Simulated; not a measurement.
Molecular dynamics, with input and output: ZrH₃Cl₂OF (part 1 of 5)

- system: ZrH₃Cl₂OF
- method: RKS BLYP-D4/def2-SVP

It belongs to a series of runs on one base structure; here: dynamics from the highest image of the converged band. Figures and captions count atoms from 1; the log counts them from 0 in places.

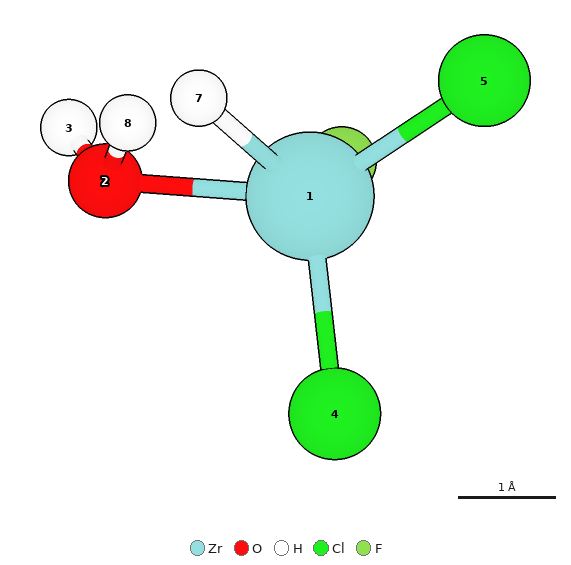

*The input geometry (ball-and-stick view, seen at a tilt; atoms are numbered from 1 in the order of the input). Sticks mark near contacts.*

Bond lengths as drawn: Cl–Zr 2.36 to 2.37 Å, F–Zr 1.92 Å, H–O 0.98 to 1.20 Å, H–Zr 2.03 Å and O–Zr 2.18 Å.

## Summary

```tsv
quantity	value
outcome	finished
mean temperature over the second half	1359 K
trajectory	200 steps, 100 fs
ensemble	nve
temperature in the input	100.0 K
time step	0.5 fs
potential energy (last step)	−31133.4048 eV
mean-field energy (last step)	−31133.0518 eV
largest force (length of the vector) (last step)	2.820 eV/Å
hardware	2 threads of Arm Neoverse V1, 24 GiB of memory available, shared host
wall time	10 min (CPU time 20 min)
peak memory	0.16 GiB
```

## Remarks

So short a trajectory is not equilibrated.

## The input
```yaml
crystal:
  periodic: [false, false, false]
  atoms:
    - { symbol: Zr, position_ang: [0.132559, 0.274588, -0.042428] }
    - { symbol: O, position_ang: [0.488012, -0.060328, 2.083341] }
    - { symbol: H, position_ang: [-0.195575, -0.346282, 2.72287] }
    - { symbol: Cl, position_ang: [2.118514, -0.500504, -1.049164] }
    - { symbol: Cl, position_ang: [-0.902025, 1.779754, -1.556233] }
    - { symbol: F, position_ang: [-1.256611, -1.042712, 0.061936] }
    - { symbol: H, position_ang: [0.447745, 1.91117, 1.125243] }
    - { symbol: H, position_ang: [0.490983, 1.123715, 1.872134] }
basis:
  gaussian: { orbitals: def2-SVP }
hamiltonian:
  xc: blyp
  dispersion: d4
md:
  timestep: 0.5
  n_steps: 200
  ensemble: nve
  temperature: 100.0
  initial_velocities: maxwell_boltzmann
  seed: 10787
```

Launch command:
```bash
dft run input.yaml --threads 2 --pin off --max-ram 3072MiB --backend cpu --events-out ev --progress --plain --runs-dir out
```

## Log
```
Engine: dft, aarch64-unknown-linux-gnu
Functional definition: BLYP
  parameter beta = 0.0042
  parameter a = 0.04918
  parameter b = 0.132
  parameter c = 0.2533
  parameter d = 0.349
  exchange = b88_x(beta = beta)
  correlation = lyp_c(a = a, b = b, c = c, d = d)
1133 factors; their error is unknown
mean field evaluation 1: about -31124.3075 eV, gradient 6.6e1 eV
mean field evaluation 2: about -30986.4838 eV, gradient 2.7e2 eV
mean field evaluation 4: about -31130.4411 eV, gradient 2.7e1 eV
mean field evaluation 8: about -31131.9177 eV, gradient 2.8e-1 eV
mean field evaluation 16: about -31131.8717 eV, gradient 9.8e-4 eV
mean field -31131.87171978 eV, -1144.0751837612 hartree, gradient 1.6e-5 eV, S^2 0.000000; 0 other end points of the search recorded, 0 dependent functions left out
the calculation of the forces begins
reference -31131.87215606 eV, -1144.0751997942 hartree; 33, 33 occupied and 77, 77 virtual orbitals, 1133 factors
md step     0: t =     0.00 fs  T =   100.0 K  F+E_penalty+E_count = -31132.29559351 eV  E_kin = 0.077556 eV  conserved = -31132.21803751 eV  (32 SCF iters)
these checks for a lower state are left out or cut short: starts, cluster_reference, orbital_swaps, neighbouring_geometries, increment
1133 factors; their error is unknown
mean field -31131.87070473 eV, -1144.0751464589 hartree, gradient 1.5e-5 eV, S^2 0.000000; 0 other end points of the search recorded, 0 dependent functions left out
the calculation of the forces begins
reference -31131.87114104 eV, -1144.0751624932 hartree; 33, 33 occupied and 77, 77 virtual orbitals, 1133 factors
md step     1: t =     0.50 fs  T =    98.8 K  F+E_penalty+E_count = -31132.29464356 eV  E_kin = 0.076615 eV  conserved = -31132.21802876 eV  (35 SCF iters, 3 dispersion substeps)
[... from here on the SCF iterations and repeated set-up lines of each step are left out, up to the last step ...]
md step     2: t =     1.00 fs  T =    96.5 K  F+E_penalty+E_count = -31132.29281888 eV  E_kin = 0.074809 eV  conserved = -31132.21801020 eV  (35 SCF iters, 3 dispersion substeps)
md step     3: t =     1.50 fs  T =    93.4 K  F+E_penalty+E_count = -31132.29040924 eV  E_kin = 0.072422 eV  conserved = -31132.21798742 eV  (35 SCF iters, 3 dispersion substeps)
md step     4: t =     2.00 fs  T =    90.0 K  F+E_penalty+E_count = -31132.28777043 eV  E_kin = 0.069803 eV  conserved = -31132.21796712 eV  (35 SCF iters, 3 dispersion substeps)
md step     5: t =     2.50 fs  T =    86.7 K  F+E_penalty+E_count = -31132.28521959 eV  E_kin = 0.067265 eV  conserved = -31132.21795429 eV  (35 SCF iters, 3 dispersion substeps)
md step     6: t =     3.00 fs  T =    83.8 K  F+E_penalty+E_count = -31132.28295877 eV  E_kin = 0.065009 eV  conserved = -31132.21794987 eV  (34 SCF iters, 3 dispersion substeps)
md step     7: t =     3.50 fs  T =    81.4 K  F+E_penalty+E_count = -31132.28105991 eV  E_kin = 0.063109 eV  conserved = -31132.21795119 eV  (35 SCF iters, 3 dispersion substeps)
md step     8: t =     4.00 fs  T =    79.4 K  F+E_penalty+E_count = -31132.27950833 eV  E_kin = 0.061555 eV  conserved = -31132.21795302 eV  (34 SCF iters, 3 dispersion substeps)
md step     9: t =     4.50 fs  T =    77.8 K  F+E_penalty+E_count = -31132.27827656 eV  E_kin = 0.060325 eV  conserved = -31132.21795192 eV  (34 SCF iters, 3 dispersion substeps)
md step    10: t =     5.00 fs  T =    76.6 K  F+E_penalty+E_count = -31132.27738067 eV  E_kin = 0.059433 eV  conserved = -31132.21794722 eV  (34 SCF iters, 3 dispersion substeps)
md step    11: t =     5.50 fs  T =    76.0 K  F+E_penalty+E_count = -31132.27689299 eV  E_kin = 0.058952 eV  conserved = -31132.21794091 eV  (35 SCF iters, 3 dispersion substeps)
md step    12: t =     6.00 fs  T =    76.0 K  F+E_penalty+E_count = -31132.27690915 eV  E_kin = 0.058972 eV  conserved = -31132.21793694 eV  (35 SCF iters, 3 dispersion substeps)
md step    13: t =     6.50 fs  T =    76.8 K  F+E_penalty+E_count = -31132.27748784 eV  E_kin = 0.059549 eV  conserved = -31132.21793885 eV  (35 SCF iters, 3 dispersion substeps)
md step    14: t =     7.00 fs  T =    78.2 K  F+E_penalty+E_count = -31132.27859582 eV  E_kin = 0.060648 eV  conserved = -31132.21794808 eV  (34 SCF iters, 3 dispersion substeps)
md step    15: t =     7.50 fs  T =    80.1 K  F+E_penalty+E_count = -31132.28008443 eV  E_kin = 0.062121 eV  conserved = -31132.21796317 eV  (34 SCF iters, 3 dispersion substeps)
md step    16: t =     8.00 fs  T =    82.2 K  F+E_penalty+E_count = -31132.28171189 eV  E_kin = 0.063732 eV  conserved = -31132.21798030 eV  (35 SCF iters, 3 dispersion substeps)
md step    17: t =     8.50 fs  T =    84.1 K  F+E_penalty+E_count = -31132.28320662 eV  E_kin = 0.065213 eV  conserved = -31132.21799381 eV  (34 SCF iters, 3 dispersion substeps)
md step    18: t =     9.00 fs  T =    85.6 K  F+E_penalty+E_count = -31132.28435410 eV  E_kin = 0.066355 eV  conserved = -31132.21799874 eV  (32 SCF iters, 3 dispersion substeps)
md step    19: t =     9.50 fs  T =    86.5 K  F+E_penalty+E_count = -31132.28507459 eV  E_kin = 0.067082 eV  conserved = -31132.21799265 eV  (34 SCF iters, 3 dispersion substeps)
md step    20: t =    10.00 fs  T =    87.0 K  F+E_penalty+E_count = -31132.28546026 eV  E_kin = 0.067483 eV  conserved = -31132.21797688 eV  (35 SCF iters, 3 dispersion substeps)
md step    21: t =    10.50 fs  T =    87.4 K  F+E_penalty+E_count = -31132.28575364 eV  E_kin = 0.067797 eV  conserved = -31132.21795648 eV  (35 SCF iters, 3 dispersion substeps)
md step    22: t =    11.00 fs  T =    88.1 K  F+E_penalty+E_count = -31132.28627219 eV  E_kin = 0.068335 eV  conserved = -31132.21793760 eV  (35 SCF iters, 3 dispersion substeps)
md step    23: t =    11.50 fs  T =    89.5 K  F+E_penalty+E_count = -31132.28731358 eV  E_kin = 0.069389 eV  conserved = -31132.21792480 eV  (35 SCF iters, 3 dispersion substeps)
md step    24: t =    12.00 fs  T =    91.8 K  F+E_penalty+E_count = -31132.28908496 eV  E_kin = 0.071166 eV  conserved = -31132.21791850 eV  (35 SCF iters, 3 dispersion substeps)
md step    25: t =    12.50 fs  T =    95.1 K  F+E_penalty+E_count = -31132.29169097 eV  E_kin = 0.073775 eV  conserved = -31132.21791632 eV  (35 SCF iters, 3 dispersion substeps)
md step    26: t =    13.00 fs  T =    99.6 K  F+E_penalty+E_count = -31132.29517600 eV  E_kin = 0.077262 eV  conserved = -31132.21791355 eV  (35 SCF iters, 3 dispersion substeps)
md step    27: t =    13.50 fs  T =   105.3 K  F+E_penalty+E_count = -31132.29959601 eV  E_kin = 0.081689 eV  conserved = -31132.21790686 eV  (34 SCF iters, 3 dispersion substeps)
md step    28: t =    14.00 fs  T =   112.4 K  F+E_penalty+E_count = -31132.30507303 eV  E_kin = 0.087177 eV  conserved = -31132.21789579 eV  (35 SCF iters, 3 dispersion substeps)
md step    29: t =    14.50 fs  T =   121.1 K  F+E_penalty+E_count = -31132.31180492 eV  E_kin = 0.093921 eV  conserved = -31132.21788372 eV  (34 SCF iters, 3 dispersion substeps)
md step    30: t =    15.00 fs  T =   131.7 K  F+E_penalty+E_count = -31132.32002174 eV  E_kin = 0.102146 eV  conserved = -31132.21787532 eV  (32 SCF iters, 3 dispersion substeps)
md step    31: t =    15.50 fs  T =   144.5 K  F+E_penalty+E_count = -31132.32991143 eV  E_kin = 0.112036 eV  conserved = -31132.21787530 eV  (32 SCF iters, 3 dispersion substeps)
md step    32: t =    16.00 fs  T =   159.4 K  F+E_penalty+E_count = -31132.34154409 eV  E_kin = 0.123658 eV  conserved = -31132.21788616 eV  (34 SCF iters, 3 dispersion substeps)
md step    33: t =    16.50 fs  T =   176.5 K  F+E_penalty+E_count = -31132.35482992 eV  E_kin = 0.136923 eV  conserved = -31132.21790671 eV  (34 SCF iters, 3 dispersion substeps)
md step    34: t =    17.00 fs  T =   195.5 K  F+E_penalty+E_count = -31132.36953778 eV  E_kin = 0.151606 eV  conserved = -31132.21793184 eV  (34 SCF iters, 3 dispersion substeps)
md step    35: t =    17.50 fs  T =   215.9 K  F+E_penalty+E_count = -31132.38537956 eV  E_kin = 0.167427 eV  conserved = -31132.21795256 eV  (33 SCF iters, 3 dispersion substeps)
md step    36: t =    18.00 fs  T =   237.5 K  F+E_penalty+E_count = -31132.40214425 eV  E_kin = 0.184184 eV  conserved = -31132.21796041 eV  (34 SCF iters, 5 dispersion substeps)
md step    37: t =    18.50 fs  T =   260.3 K  F+E_penalty+E_count = -31132.41982809 eV  E_kin = 0.201878 eV  conserved = -31132.21795008 eV  (32 SCF iters, 5 dispersion substeps)
md step    38: t =    19.00 fs  T =   284.7 K  F+E_penalty+E_count = -31132.43870392 eV  E_kin = 0.220780 eV  conserved = -31132.21792434 eV  (34 SCF iters, 5 dispersion substeps)
md step    39: t =    19.50 fs  T =   311.2 K  F+E_penalty+E_count = -31132.45926932 eV  E_kin = 0.241375 eV  conserved = -31132.21789436 eV  (34 SCF iters, 5 dispersion substeps)
md step    40: t =    20.00 fs  T =   340.6 K  F+E_penalty+E_count = -31132.48206296 eV  E_kin = 0.264187 eV  conserved = -31132.21787629 eV  (34 SCF iters, 5 dispersion substeps)
md step    41: t =    20.50 fs  T =   373.3 K  F+E_penalty+E_count = -31132.50740506 eV  E_kin = 0.289520 eV  conserved = -31132.21788465 eV  (34 SCF iters, 5 dispersion substeps)
md step    42: t =    21.00 fs  T =   409.1 K  F+E_penalty+E_count = -31132.53518029 eV  E_kin = 0.317257 eV  conserved = -31132.21792280 eV  (33 SCF iters, 5 dispersion substeps)
md step    43: t =    21.50 fs  T =   447.2 K  F+E_penalty+E_count = -31132.56479477 eV  E_kin = 0.346815 eV  conserved = -31132.21797953 eV  (32 SCF iters, 5 dispersion substeps)
md step    44: t =    22.00 fs  T =   486.5 K  F+E_penalty+E_count = -31132.59535600 eV  E_kin = 0.377323 eV  conserved = -31132.21803347 eV  (32 SCF iters, 5 dispersion substeps)
md step    45: t =    22.50 fs  T =   526.0 K  F+E_penalty+E_count = -31132.62600227 eV  E_kin = 0.407937 eV  conserved = -31132.21806480 eV  (33 SCF iters, 5 dispersion substeps)
md step    46: t =    23.00 fs  T =   565.0 K  F+E_penalty+E_count = -31132.65621692 eV  E_kin = 0.438153 eV  conserved = -31132.21806397 eV  (33 SCF iters, 5 dispersion substeps)
md step    47: t =    23.50 fs  T =   603.4 K  F+E_penalty+E_count = -31132.68598013 eV  E_kin = 0.467944 eV  conserved = -31132.21803597 eV  (33 SCF iters, 5 dispersion substeps)
md step    48: t =    24.00 fs  T =   641.7 K  F+E_penalty+E_count = -31132.71569480 eV  E_kin = 0.497697 eV  conserved = -31132.21799770 eV  (32 SCF iters, 5 dispersion substeps)
md step    49: t =    24.50 fs  T =   680.7 K  F+E_penalty+E_count = -31132.74592983 eV  E_kin = 0.527959 eV  conserved = -31132.21797124 eV  (33 SCF iters, 5 dispersion substeps)
md step    50: t =    25.00 fs  T =   720.9 K  F+E_penalty+E_count = -31132.77708820 eV  E_kin = 0.559116 eV  conserved = -31132.21797254 eV  (32 SCF iters, 5 dispersion substeps)
md step    51: t =    25.50 fs  T =   762.2 K  F+E_penalty+E_count = -31132.80914173 eV  E_kin = 0.591132 eV  conserved = -31132.21800991 eV  (33 SCF iters, 5 dispersion substeps)
md step    52: t =    26.00 fs  T =   803.9 K  F+E_penalty+E_count = -31132.84152381 eV  E_kin = 0.623449 eV  conserved = -31132.21807475 eV  (32 SCF iters, 5 dispersion substeps)
md step    53: t =    26.50 fs  T =   844.7 K  F+E_penalty+E_count = -31132.87326471 eV  E_kin = 0.655121 eV  conserved = -31132.21814377 eV  (33 SCF iters, 5 dispersion substeps)
md step    54: t =    27.00 fs  T =   883.4 K  F+E_penalty+E_count = -31132.90335218 eV  E_kin = 0.685166 eV  conserved = -31132.21818589 eV  (32 SCF iters, 5 dispersion substeps)
md step    55: t =    27.50 fs  T =   919.4 K  F+E_penalty+E_count = -31132.93120084 eV  E_kin = 0.713023 eV  conserved = -31132.21817769 eV  (32 SCF iters, 5 dispersion substeps)
md step    56: t =    28.00 fs  T =   952.7 K  F+E_penalty+E_count = -31132.95699003 eV  E_kin = 0.738868 eV  conserved = -31132.21812154 eV  (33 SCF iters, 5 dispersion substeps)
md step    57: t =    28.50 fs  T =   984.5 K  F+E_penalty+E_count = -31132.98160305 eV  E_kin = 0.763550 eV  conserved = -31132.21805282 eV  (31 SCF iters, 5 dispersion substeps)
md step    58: t =    29.00 fs  T =  1016.1 K  F+E_penalty+E_count = -31133.00608122 eV  E_kin = 0.788060 eV  conserved = -31132.21802144 eV  (32 SCF iters, 5 dispersion substeps)
md step    59: t =    29.50 fs  T =  1048.0 K  F+E_penalty+E_count = -31133.03087672 eV  E_kin = 0.812820 eV  conserved = -31132.21805644 eV  (32 SCF iters, 5 dispersion substeps)
md step    60: t =    30.00 fs  T =  1079.6 K  F+E_penalty+E_count = -31133.05543413 eV  E_kin = 0.837293 eV  conserved = -31132.21814147 eV  (31 SCF iters, 5 dispersion substeps)
md step    61: t =    30.50 fs  T =  1109.2 K  F+E_penalty+E_count = -31133.07844731 eV  E_kin = 0.860220 eV  conserved = -31132.21822703 eV  (31 SCF iters, 5 dispersion substeps)
md step    62: t =    31.00 fs  T =  1135.1 K  F+E_penalty+E_count = -31133.09861266 eV  E_kin = 0.880346 eV  conserved = -31132.21826637 eV  (31 SCF iters, 5 dispersion substeps)
md step    63: t =    31.50 fs  T =  1156.7 K  F+E_penalty+E_count = -31133.11533910 eV  E_kin = 0.897094 eV  conserved = -31132.21824463 eV  (32 SCF iters, 5 dispersion substeps)
md step    64: t =    32.00 fs  T =  1174.4 K  F+E_penalty+E_count = -31133.12897549 eV  E_kin = 0.910794 eV  conserved = -31132.21818137 eV  (32 SCF iters, 5 dispersion substeps)
md step    65: t =    32.50 fs  T =  1189.3 K  F+E_penalty+E_count = -31133.14050670 eV  E_kin = 0.922393 eV  conserved = -31132.21811349 eV  (32 SCF iters, 5 dispersion substeps)
md step    66: t =    33.00 fs  T =  1202.9 K  F+E_penalty+E_count = -31133.15097952 eV  E_kin = 0.932905 eV  conserved = -31132.21807441 eV  (32 SCF iters, 5 dispersion substeps)
md step    67: t =    33.50 fs  T =  1215.8 K  F+E_penalty+E_count = -31133.16098301 eV  E_kin = 0.942900 eV  conserved = -31132.21808281 eV  (31 SCF iters, 5 dispersion substeps)
md step    68: t =    34.00 fs  T =  1227.8 K  F+E_penalty+E_count = -31133.17037905 eV  E_kin = 0.952244 eV  conserved = -31132.21813551 eV  (30 SCF iters, 5 dispersion substeps)
md step    69: t =    34.50 fs  T =  1238.0 K  F+E_penalty+E_count = -31133.17835112 eV  E_kin = 0.960142 eV  conserved = -31132.21820888 eV  (30 SCF iters, 5 dispersion substeps)
md step    70: t =    35.00 fs  T =  1244.9 K  F+E_penalty+E_count = -31133.18375923 eV  E_kin = 0.965494 eV  conserved = -31132.21826565 eV  (30 SCF iters, 5 dispersion substeps)
md step    71: t =    35.50 fs  T =  1247.4 K  F+E_penalty+E_count = -31133.18570711 eV  E_kin = 0.967436 eV  conserved = -31132.21827135 eV  (31 SCF iters, 5 dispersion substeps)
md step    72: t =    36.00 fs  T =  1245.4 K  F+E_penalty+E_count = -31133.18406539 eV  E_kin = 0.965848 eV  conserved = -31132.21821750 eV  (30 SCF iters, 5 dispersion substeps)
md step    73: t =    36.50 fs  T =  1239.7 K  F+E_penalty+E_count = -31133.17959875 eV  E_kin = 0.961464 eV  conserved = -31132.21813472 eV  (31 SCF iters, 5 dispersion substeps)
md step    74: t =    37.00 fs  T =  1231.9 K  F+E_penalty+E_count = -31133.17351334 eV  E_kin = 0.955437 eV  conserved = -31132.21807629 eV  (31 SCF iters, 5 dispersion substeps)
md step    75: t =    37.50 fs  T =  1223.1 K  F+E_penalty+E_count = -31133.16667102 eV  E_kin = 0.948591 eV  conserved = -31132.21808033 eV  (32 SCF iters, 5 dispersion substeps)
md step    76: t =    38.00 fs  T =  1213.2 K  F+E_penalty+E_count = -31133.15904388 eV  E_kin = 0.940907 eV  conserved = -31132.21813672 eV  (31 SCF iters, 5 dispersion substeps)
md step    77: t =    38.50 fs  T =  1201.3 K  F+E_penalty+E_count = -31133.14985074 eV  E_kin = 0.931651 eV  conserved = -31132.21819962 eV  (29 SCF iters, 5 dispersion substeps)
md step    78: t =    39.00 fs  T =  1186.3 K  F+E_penalty+E_count = -31133.13823284 eV  E_kin = 0.920009 eV  conserved = -31132.21822344 eV  (31 SCF iters, 5 dispersion substeps)
md step    79: t =    39.50 fs  T =  1167.9 K  F+E_penalty+E_count = -31133.12393415 eV  E_kin = 0.905742 eV  conserved = -31132.21819192 eV  (31 SCF iters, 5 dispersion substeps)
md step    80: t =    40.00 fs  T =  1146.8 K  F+E_penalty+E_count = -31133.10754405 eV  E_kin = 0.889424 eV  conserved = -31132.21811992 eV  (31 SCF iters, 5 dispersion substeps)
md step    81: t =    40.50 fs  T =  1124.6 K  F+E_penalty+E_count = -31133.09025867 eV  E_kin = 0.872220 eV  conserved = -31132.21803861 eV  (32 SCF iters, 5 dispersion substeps)
md step    82: t =    41.00 fs  T =  1103.0 K  F+E_penalty+E_count = -31133.07340038 eV  E_kin = 0.855423 eV  conserved = -31132.21797740 eV  (31 SCF iters, 5 dispersion substeps)
md step    83: t =    41.50 fs  T =  1083.1 K  F+E_penalty+E_count = -31133.05796732 eV  E_kin = 0.840013 eV  conserved = -31132.21795397 eV  (31 SCF iters, 5 dispersion substeps)
md step    84: t =    42.00 fs  T =  1065.5 K  F+E_penalty+E_count = -31133.04436372 eV  E_kin = 0.826395 eV  conserved = -31132.21796886 eV  (31 SCF iters, 5 dispersion substeps)
md step    85: t =    42.50 fs  T =  1050.0 K  F+E_penalty+E_count = -31133.03238012 eV  E_kin = 0.814376 eV  conserved = -31132.21800406 eV  (31 SCF iters, 5 dispersion substeps)
md step    86: t =    43.00 fs  T =  1035.9 K  F+E_penalty+E_count = -31133.02145811 eV  E_kin = 0.803431 eV  conserved = -31132.21802757 eV  (31 SCF iters, 5 dispersion substeps)
md step    87: t =    43.50 fs  T =  1022.7 K  F+E_penalty+E_count = -31133.01118114 eV  E_kin = 0.793172 eV  conserved = -31132.21800927 eV  (31 SCF iters, 5 dispersion substeps)
md step    88: t =    44.00 fs  T =  1010.6 K  F+E_penalty+E_count = -31133.00174445 eV  E_kin = 0.783801 eV  conserved = -31132.21794314 eV  (31 SCF iters, 5 dispersion substeps)
md step    89: t =    44.50 fs  T =  1000.8 K  F+E_penalty+E_count = -31132.99405611 eV  E_kin = 0.776197 eV  conserved = -31132.21785950 eV  (31 SCF iters, 5 dispersion substeps)
md step    90: t =    45.00 fs  T =   994.8 K  F+E_penalty+E_count = -31132.98929705 eV  E_kin = 0.771490 eV  conserved = -31132.21780746 eV  (31 SCF iters, 5 dispersion substeps)
md step    91: t =    45.50 fs  T =   993.3 K  F+E_penalty+E_count = -31132.98819954 eV  E_kin = 0.770380 eV  conserved = -31132.21781930 eV  (31 SCF iters, 5 dispersion substeps)
md step    92: t =    46.00 fs  T =   996.3 K  F+E_penalty+E_count = -31132.99059422 eV  E_kin = 0.772714 eV  conserved = -31132.21787992 eV  (31 SCF iters, 5 dispersion substeps)
md step    93: t =    46.50 fs  T =  1002.7 K  F+E_penalty+E_count = -31132.99561550 eV  E_kin = 0.777671 eV  conserved = -31132.21794472 eV  (30 SCF iters, 5 dispersion substeps)
md step    94: t =    47.00 fs  T =  1011.4 K  F+E_penalty+E_count = -31133.00236051 eV  E_kin = 0.784386 eV  conserved = -31132.21797441 eV  (32 SCF iters, 5 dispersion substeps)
md step    95: t =    47.50 fs  T =  1021.8 K  F+E_penalty+E_count = -31133.01046680 eV  E_kin = 0.792505 eV  conserved = -31132.21796132 eV  (31 SCF iters, 5 dispersion substeps)
md step    96: t =    48.00 fs  T =  1034.5 K  F+E_penalty+E_count = -31133.02022256 eV  E_kin = 0.802297 eV  conserved = -31132.21792590 eV  (30 SCF iters, 5 dispersion substeps)
md step    97: t =    48.50 fs  T =  1050.0 K  F+E_penalty+E_count = -31133.03224531 eV  E_kin = 0.814347 eV  conserved = -31132.21789827 eV  (32 SCF iters, 5 dispersion substeps)
md step    98: t =    49.00 fs  T =  1069.0 K  F+E_penalty+E_count = -31133.04701296 eV  E_kin = 0.829112 eV  conserved = -31132.21790127 eV  (31 SCF iters, 5 dispersion substeps)
md step    99: t =    49.50 fs  T =  1091.6 K  F+E_penalty+E_count = -31133.06450792 eV  E_kin = 0.846564 eV  conserved = -31132.21794347 eV  (32 SCF iters, 5 dispersion substeps)
```
